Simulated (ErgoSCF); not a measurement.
**CH2NO (SMILES [NH]C=O) in ErgoSCF**

Aim: a single-point energy of CH2NO.

The results are computed with ErgoSCF 3.8.

## 1. The molecule

CH2NO has 5 atoms, charge 0, and is taken as a doublet. As SMILES, `[NH]C=O`. The shape is that of a GFN2-xTB optimisation. This is one conformer, not always the lowest.

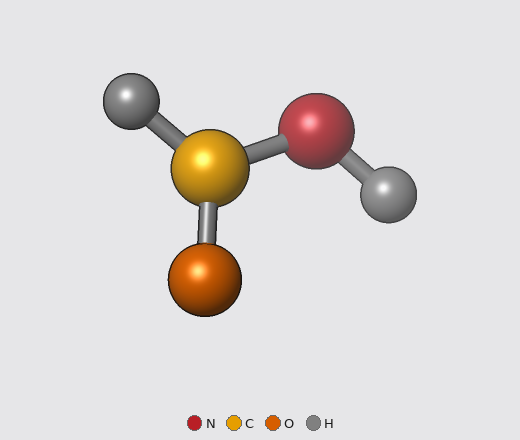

Viewed from a chosen angle; nitrogen red, carbon amber, oxygen orange, hydrogen grey.

## 2. The job

Contents of ergo.in:

```
set_nthreads(1)
tmpdir = "."
spin_polarization = 1
use_6_d_functions = 1
charge = 0
scf.output_mulliken_pop = 1
basis = "pcseg-0"
scf.max_number_of_iterations = 1
molecule_inline Angstrom
N       -0.692170       0.521270      -0.310490
C        0.378250       0.047220       0.229380
O        0.568680      -1.171090       0.121450
H       -1.307920      -0.128300      -0.787250
H        1.053160       0.730900       0.746910
EOF
run "HF"
```

The basis set pcseg-0 is read from a file made from the Basis Set Exchange's data (not shown).

Launch:

```
$ ergo < ergo.in
```

Log:

```text
INMA ERGO version 3.8
INMA  spin_polarization := 1
INMA  use_6_d_functions := 1
INMA  charge := 0
INMA  output_mulliken_pop := 1
INMA  basis := pcseg-0
INMA Basis really set to pcseg-0
INMA  max_number_of_iterations := 1
INMA N (charge=7.0) -1.308012 0.985058 -0.586741
INMA C (charge=6.0) 0.714789 0.089233 0.433465
INMA O (charge=8.0) 1.074649 -2.213039 0.229507
INMA H (charge=1.0) -2.471611 -0.242452 -1.487687
INMA H (charge=1.0) 1.990184 1.381201 1.411455
INMA running HF
INMA Running HF
INSC SCF_general constructor, number of basis functions: 31
INSC Min internuclear distance:      1.91636 a.u.  =      1.01410 Angstrom
INSC Max internuclear distance:      5.56317 a.u.  =      2.94390 Angstrom
INSC Euclidean norm of overlap matrix =          4.14867591693  (acc 1.49e-08)
INSC Euclidean norm of invCholFactor after truncation =          8.77824021953
INSC Beginning of SCF cycle 1
INSC nuclearEnergy, energy_2el, energy = 65.542117, 106.362448, -105.605258
INSC Energy   1 =       -105.60525751461
INSC maxabs FDS-SDF (alpha) is      4.4
INSC maxabs FDS-SDF (beta ) is     4.01
TISC Main SCF loop took      0.14 usr cpu s       0.01 sys cpu s       0.24 wall s
INSC SCF: dipole_moment_x [atomic units] =       0.74810783
INSC SCF: dipole_moment_y [atomic units] =      -3.22061819
INSC SCF: dipole_moment_z [atomic units] =      -0.14248108
INSC Sum of Mulliken charges (electrons):      23.0000000
INSC Mulliken charge of atom 0 =       0.3225806
INSC Mulliken charge of atom 1 =      -0.6774194
INSC Mulliken charge of atom 2 =       1.3225806
INSC Mulliken charge of atom 3 =      -0.4838710
INSC Mulliken charge of atom 4 =      -0.4838710
INSC Sum of Mulliken atomic charges:      -0.0000000
INSC Mulliken spin density of atom 0 =       0.2903226
INSC Mulliken spin density of atom 1 =       0.2903226
INSC Mulliken spin density of atom 2 =       0.2903226
INSC Mulliken spin density of atom 3 =       0.0645161
INSC Mulliken spin density of atom 4 =       0.0645161
INSC Sum of Mulliken atomic spin densities:       1.0000000
```

On the terminal:

```text
Inline main molecule with 5 atoms.
```

Run time: 2.5 s. Hardware: 1 thread of Intel Xeon at 2.50GHz (Skylake/Cascade Lake), shared host; peak memory 0.27 GiB.

## 3. What went wrong

No converged result was reached.

The cause is that the iteration cap is too low for convergence. To mend it: raise the SCF iteration cap from 1.
